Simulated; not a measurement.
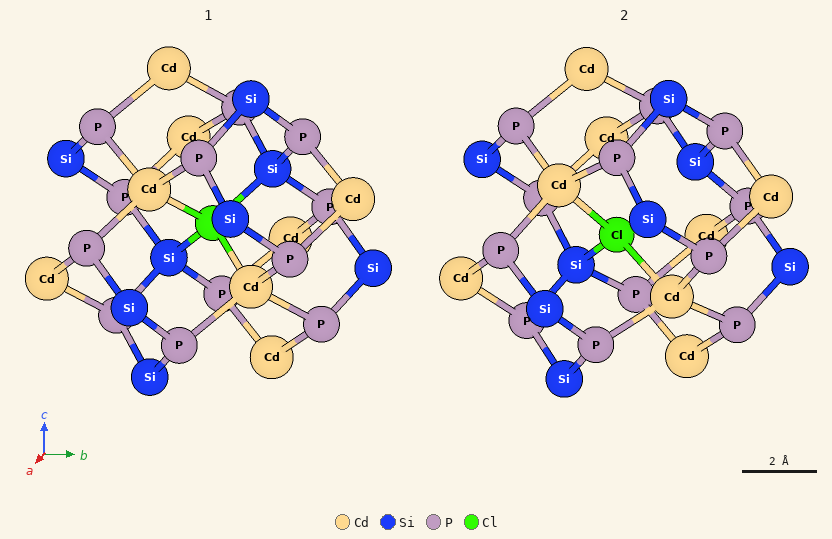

Two geometries of a defect cell of composition Cd16Si16P31Cl (cell charge +1), drawn at one scale. One is the start of a relaxation, the other its converged end. The picture is a ball-and-stick view of the atoms within 5.0 Å of the atom that moves most (axes of the cell of the calculation (origin shifted)), seen slightly off an axis.

Level of theory: DFT, PBEsol, PAW, plane waves. Settings: plane-wave cutoff 420 eV; k-point mesh 1 × 1 × 1; mesh shifted by (0.25, 0.25, 0.25); collinear spin; atoms relaxed in a fixed cell; force threshold 0.03 eV/Å; at most 80 steps.

Which one is relaxed?

Structure 2 is the relaxed one. The energy falls by 1.718 eV per cell of the calculation in 8 geometry steps. Largest force component: 2.1 eV/Å at the start, 0.025 eV/Å at the end. The largest move is that of the Cl atom, 0.47 Å along [0 −1 −1]. Largest moves by element: Cl 0.47 Å, Cd 0.36 Å, Si 0.34 Å, P 0.23 Å. The cell doesn't change. Near-neighbour distances that change, for instance: Cl–Si 2.246 → 2.914 Å, Cd–Cl 2.528 → 2.921 Å, Cd–Cl 2.542 → 2.847 Å, Cd–P 2.598 → 2.479 Å. Among the angles between lasting bonds that change: P–Cd–Cl 105.7° → 89.8°, P–Cd–Cl 119.1° → 103.5°, Cd–Cl–Si 105.7° → 115.9°.

Limits of the set-up: the cell is charged, on a uniform background, and energies carry no finite-size correction.

Timing: the PBEsol relaxation behind this (64 atoms in its input) took 9.5 s of wall time on one NVIDIA GB200 GPU, with 8 threads of Arm Neoverse V2. Launch command: `dft run in.yaml --threads 8 --pin off --max-ram 118750MiB --runs-dir r --events-out ev --progress --plain --backend cuda --devices 0, --max-vram 170GiB`. The host was shared with other jobs. The program was a development build.
